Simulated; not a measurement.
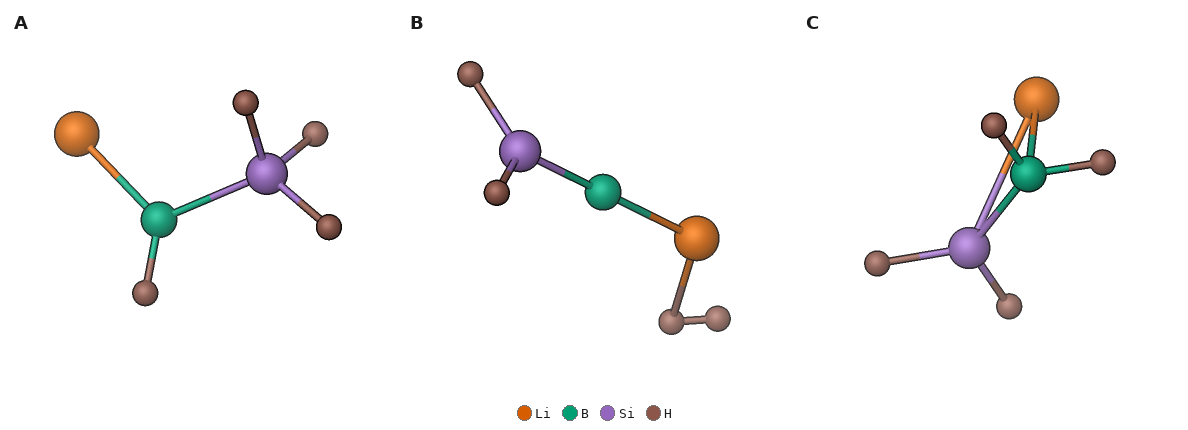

3 stationary structures of one formula. Geometries: PBE0-D4/def2-TZVP. Electronic energies: RHF-CCSD(T) (frozen core)/def2-TZVPP, without zero-point energy. No frequency run is at hand to confirm each as a minimum. Each is one conformer, not always the lowest.

Which structure is the most stable?

Answer. C is lowest (C1); A lies 133.7 kJ/mol above it, B lies 321.5 kJ/mol above it (Cs).

Run times: 3 timed runs behind this (CCSD(T)/def2-TZVPP; inputs of 7 atoms) took 11 to 13 s of wall time each, on 2 threads of Arm Neoverse V1. The hosts were shared with other jobs. The program was a development build.
